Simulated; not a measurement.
# Cd4Se3S: a trial structure relaxed, part 2 of 3

Aim: relax a trial structure of Cd4Se3S and see where it ends.

DFT PBE, scalar-relativistic, plane waves, PAW. The steps go on from the part before.

### Step 3. Coarse relaxation

The input, input.yaml:

```yaml
crystal:
  lattice:
    - [-2.94517367, 2.94517367, 5.89034734]
    - [2.94517367, -2.94517367, 5.89034734]
    - [2.94517367, 2.94517367, -5.89034734]
  atoms:
    - { symbol: Cd, position: [0.125, 0.125, 0.5] }
    - { symbol: Cd, position: [0.875, 0.375, 0.0] }
    - { symbol: Cd, position: [0.625, 0.625, 0.5] }
    - { symbol: Cd, position: [0.375, 0.875, 0.0] }
    - { symbol: Se, position: [0.5, 0.5, 0.0] }
    - { symbol: Se, position: [0.25, 0.75, 0.5] }
    - { symbol: Se, position: [0.75, 0.25, 0.5] }
    - { symbol: S, position: [0.0, 0.0, 0.0] }
basis:
  ecutwfc: 420
kpoints:
  mp_grid: { grid: [4, 4, 4] }
hamiltonian:
  xc: pbe
scf:
  occupations: { method: gaussian, width: 0.1 }
  lower_state_search: "off"
output:
  forces: true
  stress: true
  eigenvalues: true
relax:
  adjacent_minimum: "off"
  f_tol: 0.04
  max_steps: 70
  cell: { stress_tol: 0.4 }
```

Run with:

```sh
$ dft run input.yaml --threads 1 --pin off --max-ram 2560MiB --backend cpu --events-out ev --progress --plain --runs-dir out
```

Standard output:

```text
Warning: RAYON_NUM_THREADS=1 ignored (pool sized by the plan → 1); use --threads N
Engine: dft, x86_64-unknown-linux-gnu
Pseudopotentials: kind: paw
Pseudopotential: Cd, paw, valence charge 20, recommended cutoff 420 eV (normal), Cd.paw
Pseudopotential: Se, paw, valence charge 16, recommended cutoff 420 eV (normal), Se.paw
Pseudopotential: S, paw, valence charge 6, recommended cutoff 420 eV (normal), S.paw
Functional definition: PBE
  parameter kappa = 0.804
  parameter beta = 0.06672455060314922
  exchange = pbe_x(kappa = kappa, mu = beta*pi^2/3)
  correlation = pbe_c(beta = beta)
Crystal: 8 atoms, lattice volume = 204.373 Å³
Basis set: ecut = 420 eV, 3931 PW (Γ), exchange–correlation on 100×100×100 points (8 copies of the dense FFT grid, shifted against one another)
Bands: 81, of which v1, the nominal top of the filled ones, is band 67 counted from 1 (66 counted from 0)
Symmetry: 8 space group operations
Space group: I-42m (ITA 121), of the structure as read, at distance tolerance 5.9e-5 Å
k-points: 13 of 64 (time reversal used)
Non-local potential: Cd, projectors of the file, l = 0: 3, l = 1: 2, l = 2: 2, l = 3: 1
Non-local potential: Se, projectors of the file, l = 0: 2, l = 1: 2, l = 2: 3, l = 3: 1
Non-local potential: S, projectors of the file, l = 0: 2, l = 1: 2, l = 2: 2
PAW form: soft (Blöchl's): semilocal exchange-correlation on the pseudo side does not see the compensation charge
PAW one-centre angular grid: Cd, 590 points (default); XC on 64 Gauss nodes
PAW one-centre angular grid: Se, 590 points (default); XC on 64 Gauss nodes
PAW one-centre angular grid: S, 110 points (default); XC on 64 Gauss nodes
Initial density: superposition of atomic densities (neutral atoms: chi_scale 0, normalization atom), corrected by the library's trained network
Initial wavefunctions: pseudopotential atomic-orbital guess
Functional: x = pbe(κ = 0.804, μ = 0.2195149727645171), c = pbe(β = 0.06672455060314922)
SCF iter   1: F=—  HF=-50331.569536 eV  |F-HF|=—  |Δ(HF+E_count)|=         —  Δρ=7.66e-4  dr2=1.83e-3  ethr=1.77e-3  ⟨swp⟩=5.5  Hψ=3624  notcnv=0  defer=13
preconditioner: auto → Resta (q_TF=auto, 2.543 Å⁻¹)  ε∞=4.3  [insulator: Δε(μ)=0.870 eV  Ē_g=12.147 eV  σ=0.100 eV  W_gap=1.00  n_scr=60 (ndim 8)  ℏωp=22.0 eV  f_vac=0.169  D(μ)=0.00/eV (n_scr^D=0)  ε∞_Penn≈4.3]
SCF iter   2: F=—  HF=-50331.572478 eV  |F-HF|=—  |Δ(HF+E_count)|=   2.94e-3  Δρ=4.17e-4  dr2=5.95e-4  ethr=1.37e-6  ⟨swp⟩=2.9  Hψ=2039  notcnv=0  defer=14
SCF iter   3: F=—  HF=-50331.572519 eV  |F-HF|=—  |Δ(HF+E_count)|=   4.07e-5  Δρ=1.94e-4  dr2=6.64e-5  ethr=4.44e-7  ⟨swp⟩=2.0  Hψ=1416  notcnv=0  defer=14
SCF iter   4: F=—  HF=-50331.572537 eV  |F-HF|=—  |Δ(HF+E_count)|=   1.80e-5  Δρ=8.48e-5  dr2=1.57e-5  ethr=4.96e-8  ⟨swp⟩=2.0  Hψ=1614  notcnv=0  defer=14
SCF iter   5: F=—  HF=-50331.572553 eV  |F-HF|=—  |Δ(HF+E_count)|=   1.60e-5  Δρ=3.37e-5  dr2=2.98e-6  ethr=1.17e-8  ⟨swp⟩=2.0  Hψ=1416  notcnv=0  defer=14
SCF iter   6: F=—  HF=-50331.572557 eV  |F-HF|=—  |Δ(HF+E_count)|=   3.94e-6  Δρ=9.94e-6  dr2=2.21e-7  ethr=2.22e-9  ⟨swp⟩=2.0  Hψ=1611  notcnv=0  defer=14
SCF iter   7: F=-50331.572557 eV  HF=-50331.572557 eV  |F-HF|=3.61e-8  |Δ(HF+E_count)|=   1.44e-7  Δρ=3.36e-6  dr2=2.13e-8  ethr=7.46e-11  ⟨swp⟩=9.0  Hψ=4832  notcnv=0
SCF 1 converged in 7 iterations: F = -50331.572557 eV  dr2 = 2.13e-8
relax step   1: F+E_penalty+E_count = -50331.57255718 eV  Δ(F+E_penalty+E_count) = +0.000e0 eV  max|allowed force component| = 3.646e-1 eV/Å  Δτ_max = 0.0000 Å  P = +7.486 GPa  Ω = 204.373 Å³  (7 SCF iters, dr2 threshold 1.00e-7 eV, accepted)
Crystal: 8 atoms, lattice volume = 235.684 Å³
Basis set: ecut = 420 eV, 4589 PW (Γ), exchange–correlation on 100×100×100 points (8 copies of the dense FFT grid, shifted against one another)
Initial density: handed on by an earlier stage of this run
Initial wavefunctions: those handed on with the density
iter 1 solved again at ethr=1.12e-4 eV; its pass at ethr=3.10e-3 eV (dr2=1.50e-1 eV) is discarded
SCF iter   1: F=—  HF=-50332.203600 eV  |F-HF|=—  |Δ(HF+E_count)|=         —  Δρ=7.58e-3  dr2=1.50e-1  ethr=1.12e-4  ⟨swp⟩=2.0  Hψ=5878  notcnv=0
preconditioner: auto → Resta (q_TF=auto, 2.483 Å⁻¹)  ε∞=4.2  [insulator: Δε(μ)=0.612 eV  Ē_g=11.510 eV  σ=0.100 eV  W_gap=1.00  n_scr=60 (ndim 8)  ℏωp=20.5 eV  f_vac=0.221  D(μ)=0.00/eV (n_scr^D=0)  ε∞_Penn≈4.2]
SCF iter   2: F=—  HF=-50332.164516 eV  |F-HF|=—  |Δ(HF+E_count)|=   3.91e-2  Δρ=3.77e-3  dr2=2.89e-2  ethr=1.12e-4  ⟨swp⟩=2.5  Hψ=1691  notcnv=0
SCF iter   3: F=—  HF=-50332.161358 eV  |F-HF|=—  |Δ(HF+E_count)|=   3.16e-3  Δρ=1.06e-3  dr2=4.24e-3  ethr=2.16e-5  ⟨swp⟩=2.0  Hψ=1740  notcnv=0
SCF iter   4: F=—  HF=-50332.162677 eV  |F-HF|=—  |Δ(HF+E_count)|=   1.32e-3  Δρ=3.50e-4  dr2=4.96e-4  ethr=3.16e-6  ⟨swp⟩=2.0  Hψ=1500  notcnv=0
SCF iter   5: F=—  HF=-50332.163093 eV  |F-HF|=—  |Δ(HF+E_count)|=   4.16e-4  Δρ=1.28e-4  dr2=5.15e-5  ethr=3.70e-7  ⟨swp⟩=2.0  Hψ=1749  notcnv=0
SCF iter   6: F=—  HF=-50332.163189 eV  |F-HF|=—  |Δ(HF+E_count)|=   9.58e-5  Δρ=5.72e-5  dr2=1.21e-5  ethr=3.84e-8  ⟨swp⟩=2.0  Hψ=1744  notcnv=0
SCF iter   7: F=—  HF=-50332.163194 eV  |F-HF|=—  |Δ(HF+E_count)|=   4.57e-6  Δρ=1.98e-5  dr2=8.86e-7  ethr=9.01e-9  ⟨swp⟩=2.0  Hψ=1797  notcnv=0
SCF iter   8: F=-50332.163197 eV  HF=-50332.163197 eV  |F-HF|=1.37e-7  |Δ(HF+E_count)|=   2.90e-6  Δρ=5.22e-6  dr2=1.05e-7  ethr=5.97e-10  ⟨swp⟩=8.2  Hψ=4969  notcnv=0
SCF 2 converged in 8 iterations: F = -50332.163197 eV  dr2 = 1.05e-7
relax step   2: F+E_penalty+E_count = -50332.16319669 eV  Δ(F+E_penalty+E_count) = -5.906e-1 eV  max|allowed force component| = 9.576e-2 eV/Å  Δτ_max = 0.0834 Å  P = -1.062 GPa  Ω = 235.684 Å³  energy of the carried Pulay correction = -6.496e-3 eV  (8 SCF iters, dr2 threshold 8.00e-7 eV, accepted)
Crystal: 8 atoms, lattice volume = 231.306 Å³
Basis set: ecut = 420 eV, 4525 PW (Γ), exchange–correlation on 100×100×100 points (8 copies of the dense FFT grid, shifted against one another)
iter 1 solved again at ethr=2.20e-6 eV; its pass at ethr=3.10e-3 eV (dr2=2.95e-3 eV) is discarded
SCF iter   1: F=—  HF=-50332.186216 eV  |F-HF|=—  |Δ(HF+E_count)|=         —  Δρ=1.14e-3  dr2=3.07e-3  ethr=2.20e-6  ⟨swp⟩=2.0  Hψ=5398  notcnv=0
preconditioner: auto → Resta (q_TF=auto, 2.491 Å⁻¹)  ε∞=4.2  [insulator: Δε(μ)=0.593 eV  Ē_g=11.613 eV  σ=0.100 eV  W_gap=1.00  n_scr=60 (ndim 8)  ℏωp=20.7 eV  f_vac=0.201  D(μ)=0.00/eV (n_scr^D=0)  ε∞_Penn≈4.2]
SCF iter   2: F=—  HF=-50332.185373 eV  |F-HF|=—  |Δ(HF+E_count)|=   8.43e-4  Δρ=5.48e-4  dr2=5.46e-4  ethr=2.20e-6  ⟨swp⟩=2.8  Hψ=1483  notcnv=0
SCF iter   3: F=—  HF=-50332.185206 eV  |F-HF|=—  |Δ(HF+E_count)|=   1.66e-4  Δρ=1.57e-4  dr2=8.33e-5  ethr=4.08e-7  ⟨swp⟩=2.0  Hψ=1585  notcnv=0
SCF iter   4: F=—  HF=-50332.185214 eV  |F-HF|=—  |Δ(HF+E_count)|=   7.97e-6  Δρ=5.38e-5  dr2=1.50e-5  ethr=6.22e-8  ⟨swp⟩=2.0  Hψ=1714  notcnv=0
SCF iter   5: F=—  HF=-50332.185219 eV  |F-HF|=—  |Δ(HF+E_count)|=   4.10e-6  Δρ=2.38e-5  dr2=1.48e-6  ethr=1.12e-8  ⟨swp⟩=2.0  Hψ=1730  notcnv=0
SCF iter   6: F=-50332.185221 eV  HF=-50332.185221 eV  |F-HF|=4.81e-7  |Δ(HF+E_count)|=   2.31e-6  Δρ=9.78e-6  dr2=2.52e-7  ethr=5.97e-10  ⟨swp⟩=6.2  Hψ=4695  notcnv=0
SCF 3 converged in 6 iterations: F = -50332.185221 eV  dr2 = 2.52e-7
relax step   3: F+E_penalty+E_count = -50332.18522136 eV  Δ(F+E_penalty+E_count) = -2.202e-2 eV  max|allowed force component| = 9.375e-3 eV/Å  Δτ_max = 0.0128 Å  P = -0.239 GPa  Ω = 231.306 Å³  energy of the carried Pulay correction = -5.676e-3 eV  (6 SCF iters, dr2 threshold 8.00e-7 eV, accepted)
Basis set: ecut = 420 eV, 4525 PW (Γ), exchange–correlation on 108×108×108 points (8 copies of the dense FFT grid, shifted against one another)
Initial wavefunctions: pseudopotential atomic-orbital guess (no wavefunctions were taken with the density)
iter 1 solved again at ethr=1.99e-7 eV; its pass at ethr=3.10e-3 eV (dr2=2.67e-4 eV) is discarded
SCF iter   1: F=—  HF=-50332.147409 eV  |F-HF|=—  |Δ(HF+E_count)|=         —  Δρ=8.56e-4  dr2=7.04e-5  ethr=1.99e-7  ⟨swp⟩=3.0  Hψ=6268  notcnv=0
preconditioner: auto → Resta (q_TF=auto, 2.491 Å⁻¹)  ε∞=4.2  [insulator: Δε(μ)=0.605 eV  Ē_g=11.611 eV  σ=0.100 eV  W_gap=1.00  n_scr=60 (ndim 8)  ℏωp=20.7 eV  f_vac=0.202  D(μ)=0.00/eV (n_scr^D=0)  ε∞_Penn≈4.2]
SCF iter   2: F=—  HF=-50332.178294 eV  |F-HF|=—  |Δ(HF+E_count)|=   3.09e-2  Δρ=4.31e-4  dr2=1.36e-5  ethr=5.25e-8  ⟨swp⟩=2.0  Hψ=1521  notcnv=0
SCF iter   3: F=—  HF=-50332.189116 eV  |F-HF|=—  |Δ(HF+E_count)|=   1.08e-2  Δρ=8.80e-5  dr2=8.47e-7  ethr=1.01e-8  ⟨swp⟩=2.0  Hψ=1521  notcnv=0
SCF iter   4: F=—  HF=-50332.189531 eV  |F-HF|=—  |Δ(HF+E_count)|=   4.15e-4  Δρ=1.13e-5  dr2=1.08e-7  ethr=6.32e-10  ⟨swp⟩=2.0  Hψ=1716  notcnv=0
SCF iter   5: F=—  HF=-50332.189537 eV  |F-HF|=—  |Δ(HF+E_count)|=   5.99e-6  Δρ=2.57e-6  dr2=2.84e-8  ethr=8.04e-11  ⟨swp⟩=2.0  Hψ=1716  notcnv=0
SCF iter   6: F=—  HF=-50332.189537 eV  |F-HF|=—  |Δ(HF+E_count)|=   6.54e-8  Δρ=1.07e-6  dr2=5.85e-9  ethr=2.12e-11  ⟨swp⟩=2.1  Hψ=1522  notcnv=0
SCF iter   7: F=-50332.189537 eV  HF=-50332.189537 eV  |F-HF|=9.60e-10  |Δ(HF+E_count)|=   6.52e-9  Δρ=3.86e-7  dr2=6.18e-10  ethr=3.82e-12  ⟨swp⟩=4.1  Hψ=2800  notcnv=0
SCF 4 converged in 7 iterations: F = -50332.189537 eV  dr2 = 6.18e-10
relax step   4: F+E_penalty+E_count = -50332.18953688 eV  Δ(F+E_penalty+E_count) = -4.316e-3 eV  max|allowed force component| = 9.319e-3 eV/Å  Δτ_max = 0.0000 Å  P = -0.254 GPa  Ω = 231.306 Å³  stress off target by 2.57e-1 GPa  SCF on the basis re-selected at this cell (its energy is not comparable with the rows above)  (7 SCF iters)
basis re-selected at this cell: Δ(F+E_penalty+E_count) = -4.316e-3 eV, ΔP = -0.015 GPa vs the last step (what re-selecting the basis moved, of the pressure what is left beyond the Pulay correction that the steps carried, after the strain that the cell walked since its last selection, with what the two solves' SCF thresholds leave and, on support functions, any second-order correction that the steps lacked; it is no measure of the basis error at this ecutwfc). The dense FFT grid was sized anew with the basis: this SCF ran on 54×54×54 points, the steps before it on 50×50×50, so part of this shift can come from that change (see relax.cell in the input reference). This SCF's stress stands 2.57e-1 GPa from its target on what of the cell is left free (relax.cell.stress_tol is 4.00e-1 GPa) and its largest allowed force component is 9.32e-3 eV/Å (relax.f_tol is 4.00e-2 eV/Å): within both
SCF converged after 7 iterations
Free energy (F): -50332.189537 eV
Harris-Foulkes:  -50332.189537 eV  (|F-HF|=9.60e-10)
Internal energy: -50332.189537 eV  (E = F + TS)
E sigma→0 (E₀):  -50332.189537 eV
Entropy (-TS):   -0.000000 eV (-0.000 meV/atom)
Fermi energy:    6.862261 eV
--- Per-component energies (eV) ---
  E_band       = -3266.858938
  E_kinetic    = 2478.668963
  E_local      = -23786.465215  (includes V_loc(G=0)·N_el)
  E_nonlocal   = -1624.225207
  E_hartree    = 11220.767727
  E_xc         = -1114.681437
  E_vxc        = -1265.680529  (∫ρ·V_xc dr)
  E_paw        = -22668.663102  (= ΣΔE_a)
  E_vpaw       = -1510.691656  (= ΣTr[D̂ρ^β])
  E_aug_tail   = -0.001861  (compensation charges beyond the density's cutoff)
  E_ewald      = -14837.589404
  E_smearing   = -0.000000  (= −TS)
  E_closure    = -0.000000  (closes the sum)
  Σ components = -50332.189537   (vs F -50332.189537, Δ=0.00e0)
--- Forces (eV/Å), atoms counted from 1 ---
  atom   1  Cd     0.00338360     0.00338360    -0.00931913
  atom   2  Cd     0.00338360    -0.00338360     0.00931913
  atom   3  Cd    -0.00338360    -0.00338360    -0.00931913
  atom   4  Cd    -0.00338360     0.00338360     0.00931913
  atom   5  Se    -0.00000000     0.00000000    -0.00000000
  atom   6  Se    -0.00000000     0.00000000     0.00000000
  atom   7  Se    -0.00000000    -0.00000000     0.00000000
  atom   8  S     -0.00000000     0.00000000     0.00000000
  max |Σ_I F_I| component: 2.47e-17 eV/Å
--- Stress (GPa, compression-positive) ---
       -0.253071      -0.000000      -0.000000
        0.000000      -0.253071       0.000000
        0.000000       0.000000      -0.257197
  P = ⅓ Tr σ = -0.2544 GPa (-2.544 kbar)
--- Band table (eV; the first three rows and the last of 13) ---
  k-point 0: bands = ["-94.9062", "-94.9062", "-94.9062", "-94.9062", "-55.9807", "-55.9806", "-55.9805", "-55.9805", "-55.9794", "-55.9792", "-55.9792", "-55.9792", "-55.9664", "-55.9662", "-55.9662", "-55.9662", "-39.9172", "-39.9146", "-39.9146", "-39.9146", "-39.9146", "-39.9143", "-39.9135", "-39.9135", "-39.9093", "-39.9092", "-39.9066", "-39.9066", "-39.9065", "-39.9065", "-39.9006", "-5.6724", "-5.2397", "-5.2287", "-5.2185", "-1.1560", "-1.1559", "-1.1559", "-0.9956", "-0.9874", "-0.9823", "-0.9823", "-0.9566", "-0.9171", "-0.9171", "-0.8480", "-0.8480", "-0.8189", "-0.8188", "-0.8112", "-0.8112", "-0.7644", "-0.4974", "-0.3882", "-0.3573", "2.7497", "2.8499", "2.8499", "4.4981", "4.4981", "4.5151", "4.6088", "4.9060", "4.9060", "6.5520", "6.5520", "6.5545", "7.1543", "9.8846", "10.3660", "11.4108", "11.4108", "11.7734", "11.8333", "12.6277", "12.6277", "12.6464", "13.0532", "13.1192", "14.2636", "14.2636"]
  k-point 1: bands = ["-94.9062", "-94.9062", "-94.9062", "-94.9062", "-55.9807", "-55.9806", "-55.9806", "-55.9805", "-55.9793", "-55.9793", "-55.9792", "-55.9792", "-55.9664", "-55.9662", "-55.9662", "-55.9662", "-39.9172", "-39.9146", "-39.9146", "-39.9146", "-39.9146", "-39.9143", "-39.9135", "-39.9135", "-39.9092", "-39.9092", "-39.9066", "-39.9066", "-39.9065", "-39.9065", "-39.9006", "-5.5516", "-5.2933", "-5.2715", "-5.2373", "-1.1233", "-1.1078", "-1.0522", "-1.0371", "-1.0237", "-1.0147", "-1.0127", "-0.9981", "-0.9539", "-0.8767", "-0.8354", "-0.8339", "-0.8277", "-0.8090", "-0.8031", "-0.8016", "-0.7895", "-0.4834", "-0.4659", "-0.3965", "2.6751", "2.7332", "2.8413", "4.2361", "4.6440", "4.7297", "4.8404", "5.1420", "5.4128", "5.4965", "5.9678", "6.4001", "8.8411", "10.2945", "10.3722", "10.4277", "11.6220", "12.0898", "12.1068", "12.1794", "12.9690", "13.1320", "13.2782", "13.3980", "14.4842", "14.4894"]
  k-point 2: bands = ["-94.9062", "-94.9062", "-94.9062", "-94.9062", "-55.9807", "-55.9807", "-55.9805", "-55.9805", "-55.9793", "-55.9793", "-55.9793", "-55.9792", "-55.9664", "-55.9663", "-55.9662", "-55.9662", "-39.9172", "-39.9146", "-39.9146", "-39.9146", "-39.9146", "-39.9143", "-39.9135", "-39.9135", "-39.9092", "-39.9092", "-39.9066", "-39.9066", "-39.9065", "-39.9065", "-39.9006", "-5.3495", "-5.3463", "-5.3263", "-5.3222", "-1.0786", "-1.0782", "-1.0747", "-1.0617", "-1.0468", "-1.0445", "-1.0349", "-1.0290", "-0.8288", "-0.8283", "-0.8283", "-0.8242", "-0.7982", "-0.7965", "-0.7960", "-0.7931", "-0.6384", "-0.6186", "-0.5670", "-0.5102", "2.4379", "2.5365", "3.1348", "3.2379", "4.6671", "4.7010", "5.6454", "5.7441", "5.8820", "5.9675", "5.9859", "6.0118", "8.9557", "9.0541", "10.2155", "10.2944", "12.3426", "12.5394", "12.7435", "12.9679", "13.0506", "13.0977", "13.1669", "13.1805", "13.5681", "13.6976"]
  k-point 12: bands = ["-94.9062", "-94.9062", "-94.9062", "-94.9062", "-55.9807", "-55.9806", "-55.9805", "-55.9805", "-55.9793", "-55.9793", "-55.9792", "-55.9792", "-55.9664", "-55.9663", "-55.9662", "-55.9662", "-39.9172", "-39.9146", "-39.9146", "-39.9146", "-39.9146", "-39.9143", "-39.9135", "-39.9135", "-39.9093", "-39.9092", "-39.9066", "-39.9066", "-39.9065", "-39.9065", "-39.9006", "-5.4627", "-5.4360", "-5.2388", "-5.2188", "-1.0594", "-1.0594", "-1.0324", "-1.0324", "-1.0173", "-0.9906", "-0.9739", "-0.9739", "-0.9250", "-0.9160", "-0.9160", "-0.9035", "-0.8361", "-0.8100", "-0.7963", "-0.7869", "-0.7641", "-0.7641", "-0.5105", "-0.4648", "2.7533", "2.7533", "4.1054", "4.1321", "4.8467", "4.8467", "4.8506", "4.9607", "5.5335", "5.5335", "5.7553", "5.7553", "9.7368", "9.7657", "9.7871", "9.9745", "10.3777", "10.3777", "10.9075", "10.9867", "14.0884", "14.0884", "14.2154", "14.2154", "14.4945", "14.5318"]
--- Relaxed structure (3 steps of the walk, 3 accepted, 1 SCFs on fresh bases) ---
  F+E_penalty+E_count = -50332.18953688 eV   max|allowed force component| = 9.319e-3 eV/Å   (the final SCF, on the basis selected at the relaxed cell)
  cell:  # Å, volume = 231.3056 Å³
    - [-3.0696555048077143, 3.0696555048077143, 6.136868126118931]
    - [3.0696555048077143, -3.0696555048077143, 6.136868126118931]
    - [3.0696555048077143, 3.0696555048077143, -6.136868126118931]
  atoms:
    - { symbol: Cd, position: [0.12062193319366887, 0.12062193319366887, 0.4850850272482001] }
    - { symbol: Cd, position: [0.8793780668063311, 0.3644630940545312, 0.0] }
    - { symbol: Cd, position: [0.6355369059454687, 0.6355369059454687, 0.5149149727518] }
    - { symbol: Cd, position: [0.3644630940545312, 0.8793780668063311, 0.0] }
    - { symbol: Se, position: [0.5, 0.5, 1.4444474582904269e-34] }
    - { symbol: Se, position: [0.24999999999999997, 0.75, 0.49999999999999994] }
    - { symbol: Se, position: [0.75, 0.24999999999999997, 0.49999999999999994] }
    - { symbol: S, position: [-2.407412430484045e-35, 2.5768990415422913e-19, 2.046300565911438e-33] }
```

Run time: 99 s. Hardware: 1 thread of AMD EPYC 7R43 (Zen 3), shared host; peak memory 0.65 GiB.

Relaxation path:

| step | energy from step 1 (eV/cell) | largest force component (eV/Å) | pressure (GPa) | volume (Å³) |
| --- | --- | --- | --- | --- |
| 1 | 0.0000 | 0.3646 | 7.49 | 204.37 |
| 2 | -0.5906 | 0.0958 | -1.06 | 235.68 |
| 3 | -0.6127 | 0.0094 | -0.24 | 231.31 |
| 4 | -0.6170 | 0.0093 | -0.25 | 231.31 |

Step 1 is the start. Step 4 repeats the geometry before it on a plane-wave basis chosen anew for that cell, so its energy need not be comparable with the rows above.

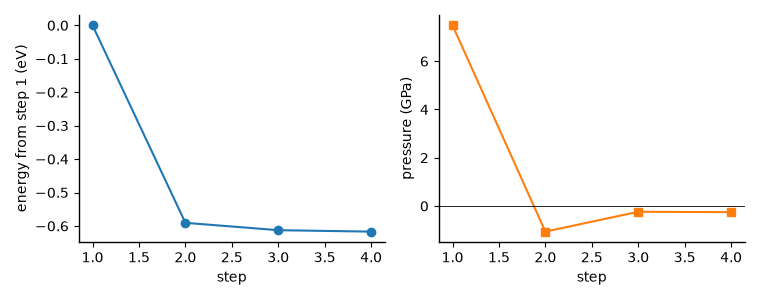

Energy and pressure along the relaxation.

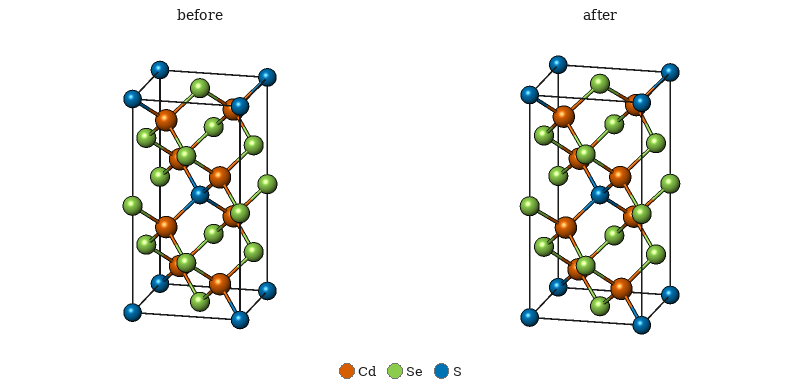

The structure before (left) and after (right) the relaxation, drawn at the same scale.

Lengths and angles in the start's conventional setting:

|  | before | after | change |
| --- | --- | --- | --- |
| a (Å) | 5.890 | 6.139 | +4.2 % |
| b (Å) | 5.890 | 6.139 | +4.2 % |
| c (Å) | 11.781 | 12.274 | +4.2 % |
| volume (Å³/atom) | 25.55 | 28.91 | +13.2 % |
| shortest distance (Å) | 2.551 | 2.583 | +1.3 % |
| space group (0.01 Å) | I-42m | I-42m | same |

The run keeps the 8 symmetry operations of the start, so it could not have lowered the symmetry.

(Continued in part 3 of 3.)
